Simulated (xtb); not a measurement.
# GFN2-xTB run of AlH5O4 (SMILES [OH][Al-]([OH])([OH])[OH2+]), part 2 of 2

xtb 6.7.1.

### Step 3. The doublet anion: a structure relaxation at GFN2-xTB

The input, .CHRG:

```
-1
```

The input, .UHF:

```
1
```

The input, struc.xyz:

```xyz
10

O     -1.23673700     0.86860900     0.64667500
Al    -0.15558100    -0.33432100     0.16951300
O      1.07733100    -0.64357200     1.25071200
O     -0.74288400    -1.41189000    -0.95582500
O      0.87571700     1.00949300    -0.92424000
H     -2.07138500     0.92901700     1.08294100
H      1.62885600    -1.26133500     1.69965500
H     -0.57525300    -2.20690600    -1.43411900
H      1.10524200     1.52131200    -0.14265400
H      0.17789300     1.47839200    -1.38965900
```

Command:

```
$ xtb struc.xyz --molden --gfn 2 -o tight > xtb.out
```

What it wrote:

```text
* xtb version 6.7.1
   ID    Z sym.   atoms
    1    8 O      1, 3-5
    2   13 Al     2
    3    1 H      6-10

           -------------------------------------------------
          |                Calculation Setup                |
           -------------------------------------------------

          program call               : xtb struc.xyz --molden --gfn 2 -o tight
          coordinate file            : struc.xyz
          omp threads                :                     1

           -------------------------------------------------
          |                 G F N 2 - x T B                 |
           -------------------------------------------------

      * Hamiltonian:
        H0-scaling (s, p, d)           1.850000    2.230000    2.230000
        zeta-weighting                 0.500000
      * Dispersion:
        s8                             2.700000
        a1                             0.520000
        a2                             5.000000
        s9                             5.000000
      * Repulsion:
        kExp                           1.500000    1.000000
        rExp                           1.000000
      * Coulomb:
        alpha                          2.000000
        third order                    shell-resolved
        anisotropic                    true
        a3                             3.000000
        a5                             4.000000
        cn-shift                       1.200000
        cn-exp                         4.000000
        max-rad                        5.000000

          ...................................................
          :                      SETUP                      :
          :.................................................:
          :  # basis functions                  31          :
          :  # atomic orbitals                  30          :
          :  # shells                           16          :
          :  # electrons                        33          :
          :  max. iterations                   250          :
          :  Hamiltonian                  GFN2-xTB          :
          :  restarted?                      false          :
          :  GBSA solvation                  false          :
          :  PC potential                    false          :
          :  electronic temp.          300.0000000     K    :
          :  accuracy                    1.0000000          :
          :  -> integral cutoff          0.2500000E+02      :
          :  -> integral neglect         0.1000000E-07      :
          :  -> SCF convergence          0.1000000E-05 Eh   :
          :  -> wf. convergence          0.1000000E-03 e    :
          :  Broyden damping             0.4000000          :
          :  net charge                         -1          :
          :  unpaired electrons                  1          :
          ...................................................

 iter      E             dE          RMSdq      gap      omega  full diag
   1    -20.0432487 -0.200432E+02  0.113E+01    2.09       0.0  T
   2    -20.1487320 -0.105483E+00  0.621E+00    2.58       1.0  T
   3    -20.1974314 -0.486994E-01  0.302E+00    2.16       1.0  T
[... 8 lines of this table left out ...]
  12    -20.1993941 -0.463551E-09  0.215E-04    2.44     147.1  T

   *** convergence criteria satisfied after 12 iterations ***

         #    Occupation            Energy/Eh            Energy/eV
      -------------------------------------------------------------
         1        2.0000           -0.5101760             -13.8826
       ...           ...                  ...                  ...
        11        2.0000           -0.2093893              -5.6978
        12        2.0000           -0.2056869              -5.5970
        13        2.0000           -0.1972398              -5.3672
[... 8 lines of this table left out ...]
        22                          0.3710049              10.0956
       ...                                ...                  ...
        30                          1.3128157              35.7235
      -------------------------------------------------------------
                  HL-Gap            0.0896685 Eh            2.4400 eV
             Fermi-level            0.0793005 Eh            2.1579 eV

 SCC (total)                   0 d,  0 h,  0 min,  0.005 sec
 SCC setup                      ...        0 min,  0.000 sec (  1.545%)
 Dispersion                     ...        0 min,  0.000 sec (  0.824%)
 classical contributions        ...        0 min,  0.000 sec (  0.169%)
 integral evaluation            ...        0 min,  0.001 sec ( 13.752%)
 iterations                     ...        0 min,  0.003 sec ( 56.639%)
 molecular gradient             ...        0 min,  0.001 sec ( 24.766%)
 printout                       ...        0 min,  0.000 sec (  2.032%)

[... 3 lines left out ...]
         :: total energy             -20.063402582816 Eh    ::
[... 33 lines left out ...]
          :   grad. convergence          0.8000000E-03 Eh/α :
[... 43 lines left out ...]
 * total energy  :   -20.1034072 Eh     change       -0.4000466E-01 Eh
[... 33 lines left out ...]
 * total energy  :   -20.1425507 Eh     change       -0.1214955E-01 Eh
[... 33 lines left out ...]
 * total energy  :   -20.1586193 Eh     change       -0.7520333E-02 Eh
[... 33 lines left out ...]
 * total energy  :   -20.1705399 Eh     change       -0.6470025E-02 Eh
[... 33 lines left out ...]
 * total energy  :   -20.1768180 Eh     change       -0.9715747E-02 Eh
[... 33 lines left out ...]
 * total energy  :   -20.1805506 Eh     change       -0.1115402E-01 Eh
[... 33 lines left out ...]
 * total energy  :   -20.1816588 Eh     change        0.2229655E-03 Eh
[... 33 lines left out ...]
 * total energy  :   -20.1846103 Eh     change       -0.6058498E-03 Eh
[... 33 lines left out ...]
 * total energy  :   -20.1859865 Eh     change       -0.7064729E-03 Eh
[... 33 lines left out ...]
 * total energy  :   -20.1874287 Eh     change       -0.7347268E-03 Eh
[... 44 lines left out ...]
 * total energy  :   -20.1884474 Eh     change       -0.3846367E-03 Eh
[... 33 lines left out ...]
 * total energy  :   -20.1890970 Eh     change       -0.2433893E-03 Eh
[... 35 lines left out ...]
 * total energy  :   -20.1898172 Eh     change       -0.3154239E-03 Eh
[... 33 lines left out ...]
 * total energy  :   -20.1909206 Eh     change       -0.7438059E-03 Eh
[... 33 lines left out ...]
 * total energy  :   -20.1911292 Eh     change       -0.1042501E-03 Eh
[... 33 lines left out ...]
 * total energy  :   -20.1915335 Eh     change       -0.2527588E-03 Eh
[... 33 lines left out ...]
 * total energy  :   -20.1918546 Eh     change       -0.9582273E-04 Eh
[... 33 lines left out ...]
 * total energy  :   -20.1926791 Eh     change       -0.4921196E-03 Eh
[... 33 lines left out ...]
 * total energy  :   -20.1938520 Eh     change       -0.2832745E-03 Eh
[... 33 lines left out ...]
 * total energy  :   -20.1949221 Eh     change       -0.6693525E-03 Eh
[... 33 lines left out ...]
 * total energy  :   -20.1956911 Eh     change       -0.2961025E-03 Eh
[... 46 lines left out ...]
 * total energy  :   -20.1963337 Eh     change       -0.3105135E-03 Eh
[... 33 lines left out ...]
 * total energy  :   -20.1967013 Eh     change       -0.1703814E-03 Eh
[... 33 lines left out ...]
 * total energy  :   -20.1969820 Eh     change       -0.1498020E-03 Eh
[... 33 lines left out ...]
 * total energy  :   -20.1974621 Eh     change       -0.2238729E-03 Eh
[... 37 lines left out ...]
 * total energy  :   -20.1976504 Eh     change       -0.7281995E-04 Eh
[... 33 lines left out ...]
 * total energy  :   -20.1977740 Eh     change       -0.6295914E-04 Eh
[... 37 lines left out ...]
 * total energy  :   -20.1978958 Eh     change       -0.5233631E-04 Eh
[... 33 lines left out ...]
 * total energy  :   -20.1980200 Eh     change       -0.3868506E-04 Eh
[... 35 lines left out ...]
 * total energy  :   -20.1980862 Eh     change       -0.2925319E-04 Eh
[... 37 lines left out ...]
 * total energy  :   -20.1981455 Eh     change       -0.1558431E-04 Eh
[... 37 lines left out ...]
 * total energy  :   -20.1981972 Eh     change       -0.2413508E-04 Eh
[... 37 lines left out ...]
 * total energy  :   -20.1982325 Eh     change       -0.1630944E-04 Eh
[... 47 lines left out ...]
 * total energy  :   -20.1982528 Eh     change       -0.8840952E-05 Eh
[... 36 lines left out ...]
 * total energy  :   -20.1982528 Eh     change       -0.7742759E-06 Eh
[... 35 lines left out ...]
 * total energy  :   -20.1982635 Eh     change       -0.6093930E-05 Eh
[... 34 lines left out ...]
 * total energy  :   -20.1982691 Eh     change       -0.1988551E-05 Eh
[... 35 lines left out ...]
 * total energy  :   -20.1982737 Eh     change       -0.1263379E-05 Eh
[... 21 lines left out ...]
   *** GEOMETRY OPTIMIZATION CONVERGED AFTER 77 ITERATIONS ***
[... 18 lines left out ...]
 final structure:
[... 46 lines left out ...]
          :  -> SCF convergence          0.1000000E-05 Eh   :
[... 11 lines left out ...]
   *** convergence criteria satisfied after 3 iterations ***
[... 16 lines left out ...]
 SCC (total)                   0 d,  0 h,  0 min,  0.003 sec
 SCC setup                      ...        0 min,  0.000 sec (  1.685%)
 Dispersion                     ...        0 min,  0.000 sec (  0.755%)
 classical contributions        ...        0 min,  0.000 sec (  0.293%)
 integral evaluation            ...        0 min,  0.001 sec ( 20.561%)
 iterations                     ...        0 min,  0.001 sec ( 31.446%)
 molecular gradient             ...        0 min,  0.001 sec ( 40.745%)
 printout                       ...        0 min,  0.000 sec (  4.106%)

         :::::::::::::::::::::::::::::::::::::::::::::::::::::
         ::                     SUMMARY                     ::
         :::::::::::::::::::::::::::::::::::::::::::::::::::::
         :: total energy             -20.198274357123 Eh    ::
         :: gradient norm              0.000152594044 Eh/a0 ::
         :: HOMO-LUMO gap              4.579821797525 eV    ::
         ::.................................................::
         :: SCC energy               -20.304496198729 Eh    ::
         :: -> isotropic ES            0.284591869411 Eh    ::
         :: -> anisotropic ES         -0.005025659655 Eh    ::
         :: -> anisotropic XC         -0.004746721046 Eh    ::
         :: -> dispersion             -0.004414326324 Eh    ::
         :: repulsion energy           0.106221841606 Eh    ::
         :: add. restraining           0.000000000000 Eh    ::
         :: total charge              -1.000000000000 e     ::
         :::::::::::::::::::::::::::::::::::::::::::::::::::::

           -------------------------------------------------
          |                Property Printout                |
           -------------------------------------------------

    * Orbital Energies and Occupations

         #    Occupation            Energy/Eh            Energy/eV
      -------------------------------------------------------------
         1        2.0000           -0.4802556             -13.0684
       ...           ...                  ...                  ...
         5        2.0000           -0.3609161              -9.8210
         6        2.0000           -0.3560133              -9.6876
         7        2.0000           -0.3323197              -9.0429
[... 20 lines of this table left out ...]
        28                          0.7551038              20.5474
       ...                                ...                  ...
        30                          1.2307856              33.4914
      -------------------------------------------------------------
                  HL-Gap            0.1683054 Eh            4.5798 eV
             Fermi-level           -0.0482610 Eh           -1.3132 eV

     #   Z          covCN         q      C6AA      α(0)
     1   8          1.538    -0.599    25.222     6.775
     2  13          2.199     0.256   133.060    26.014
     3   8          1.538    -0.598    25.211     6.773
[... 6 lines of this table left out ...]
    10   1          0.804     0.292     0.747     1.358

 Mol. C6AA /au·bohr⁶  :       1274.475964
 Mol. C8AA /au·bohr⁸  :      45927.065293
 Mol. α(0) /au        :         60.943799

Wiberg/Mayer (AO) data.
largest (>0.10) Wiberg bond orders for each atom

 ---------------------------------------------------------------------------
     #   Z sym  total        # sym  WBO       # sym  WBO       # sym  WBO
 ---------------------------------------------------------------------------
     1   8      2.005 --     2      1.016     6      0.908
     2  13      3.222 --     4      1.048     3      1.019     1      1.016
     3   8      2.006 --     2      1.019     7      0.908
[... 6 lines of this table left out ...]
    10   1      0.915 --     5      0.873
 ---------------------------------------------------------------------------

Topologies differ in total number of bonds
Writing topology from bond orders to xtbtopo.mol

MOs/occ written to file <molden.input>

molecular dipole:
                 x           y           z       tot (Debye)
 q only:        0.066       0.185       0.017
   full:       -0.070      -0.111      -0.032       0.343
molecular quadrupole (traceless):
                xx          xy          yy          xz          yz          zz
 q only:        2.745      -6.490      -8.246      -0.929      -1.980       5.501
  q+dip:        4.627      -8.278      -9.087       0.047      -2.589       4.460
   full:        5.464      -8.185      -7.826       1.031      -2.607       2.362

           -------------------------------------------------
          |                Geometry Summary                 |
           -------------------------------------------------

      molecular mass/u    :       96.0188620
   center of mass at/Å    :       -0.0753246      -0.1844891      -0.0235655
  moments of inertia/u·Å² :        0.8858097E+02   0.2300358E+03   0.3185821E+03
rotational constants/cm⁻¹ :        0.1903076E+00   0.7328265E-01   0.5291455E-01

 * 8 selected distances

     #   Z          #   Z                                           value/Å
     1   8          2  13                                         1.7697412 (max)
     2  13          3   8                                         1.7680314
     2  13          4   8                                         1.7318199
     1   8          6   1                                         0.9552335
     3   8          7   1                                         0.9554560
     4   8          8   1                                         0.9534107 (min)
     5   8          9   1                                         0.9721709
     5   8         10   1                                         0.9727427

 * 2 distinct bonds (by element types)

   Z      Z             #   av. dist./Å        max./Å        min./Å
   1 H    8 O           5     0.9618028     0.9727427     0.9534107
   8 O   13 Al          3     1.7565308     1.7697412     1.7318199

optimized geometry written to: xtbopt.xyz

           -------------------------------------------------
          | TOTAL ENERGY              -20.198274357123 Eh   |
          | GRADIENT NORM               0.000152594044 Eh/α |
          | HOMO-LUMO GAP               4.579821797525 eV   |
           -------------------------------------------------

------------------------------------------------------------------------
------------------------------------------------------------------------
 total:
 * wall-time:     0 d,  0 h,  0 min,  0.312 sec
 *  cpu-time:     0 d,  0 h,  0 min,  0.312 sec
 * ratio c/w:     1.000 speedup
 SCF:
 * wall-time:     0 d,  0 h,  0 min,  0.005 sec
 *  cpu-time:     0 d,  0 h,  0 min,  0.005 sec
 * ratio c/w:     0.999 speedup
 ANC optimizer:
 * wall-time:     0 d,  0 h,  0 min,  0.298 sec
 *  cpu-time:     0 d,  0 h,  0 min,  0.298 sec
 * ratio c/w:     1.000 speedup
```

Standard error:

```text
normal termination of xtb
```

It also wrote xtbopt.xyz:

```text
10
 energy: -20.198274357123 gnorm: 0.000152594044 xtb: 6.7.1 (unknown-commit)
O           -1.26078232522951        0.75020169462638       -0.40971863505064
Al          -0.32422397781523       -0.71872323320538       -0.09810791231016
O            1.36598459264337       -0.60392041626115        0.40780679898420
O           -1.06610092869965       -2.27044625923097       -0.30052820946701
O            1.03459559929547        2.19120371188401        0.32128152790249
H           -1.98100306789151        1.33012296917972       -0.64939415539605
H            2.25671666226055       -0.83019969872228        0.66913061119161
H           -1.47578823484296       -3.12449193039338       -0.40894426564754
H            1.39352009342441        1.29434200277087        0.43049856552921
H            0.14028058685040        1.93071015934810        0.04097467426261
```

Run time: 0.33 s. Hardware: 1 thread of Arm Neoverse V1, shared host.

The path in brief:

```
step  energy from the first frame kept (eV)
   0                                 0.0000
   4                                -2.3863
   8                                -2.8218
  12                                -3.2240
  16                                -3.3165
  20                                -3.3922
  24                                -3.4313
  28                                -3.4728
  32                                -3.4928
  36                                -3.5420
  40                                -3.5917
  44                                -3.6226
  48                                -3.6419
  52                                -3.6547
  56                                -3.6621
  60                                -3.6661
  64                                -3.6685
  68                                -3.6694
  72                                -3.6699
  76                                -3.6700
```

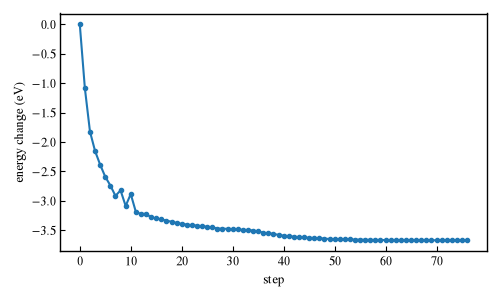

Energy along the run.

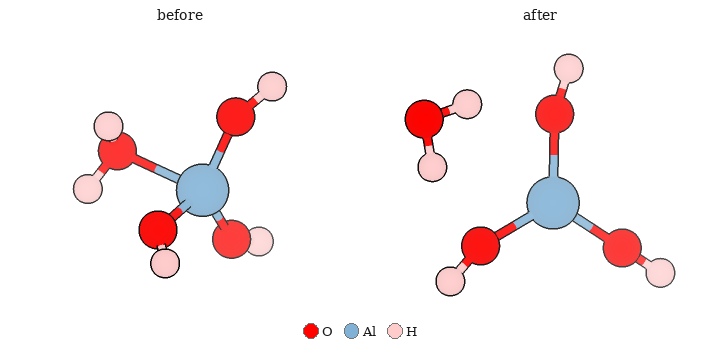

Before and after, at one scale.

After the run. Bond lengths: O1–Al2 1.770 Å, Al2–O3 1.768 Å, Al2–O4 1.732 Å, O1–H6 0.955 Å, O3–H7 0.955 Å, O4–H8 0.953 Å, O5–H9 0.972 Å, O5–H10 0.973 Å. Angles: O1–Al2–O3 120.2°, O1–Al2–O4 119.8°, O3–Al2–O4 120.1°, Al2–O1–H6 161.3°, Al2–O3–H7 162.6°, Al2–O4–H8 179.8°, H9–O5–H10 97.2°.

### Step 4. Summary of results

What follows sums up all 2 parts.

At GFN2-xTB:

| quantity | value |
| --- | --- |
| run 1, GFN2-xTB: total energy at the end | -20.07472 Eh |
| run 1, GFN2-xTB: dipole moment | 1.94 D |
| run 1, GFN2-xTB: HOMO energy | -10.94 eV |
| run 1, GFN2-xTB: LUMO energy | -3.12 eV |
| run 1, GFN2-xTB: HOMO–LUMO gap | 7.83 eV |
| run 1, GFN2-xTB: dispersion energy | -10.62 kJ/mol |
| run 1, GFN2-xTB: mean polarisability (D4 model) | 51.9 bohr³ |
| run 1, GFN2-xTB: lowest harmonic wavenumber | 38 cm⁻¹ |
| run 1, GFN2-xTB: highest harmonic wavenumber | 3843 cm⁻¹ |
| run 1, GFN2-xTB: zero-point energy | 159.6 kJ/mol |
| doublet anion: total energy at the end | -20.19827 Eh |
| doublet anion: HOMO energy (partly filled) | -1.31 eV |
| doublet anion: LUMO energy | 3.27 eV |
| doublet anion: dispersion energy | -11.59 kJ/mol |
| doublet anion: mean polarisability (D4 model) | 60.9 bohr³ |
| adiabatic electron affinity (to the doublet anion, no zero-point term) | 3.362 eV |

In words: No empirical shift is applied, and without it xTB methods put this difference several eV too high. The adiabatic electron affinity (to the doublet anion, no zero-point term) is 3.36 eV (78 kcal/mol). The second species lost a bond as it relaxed, so this leads to another structure. All 24 modes (run 1, GFN2-xTB) are real, so the shape is a minimum at this level. The optimisation (doublet anion) took 77 steps and changed the energy by -3.670 eV. Bonds broke or formed on the way.
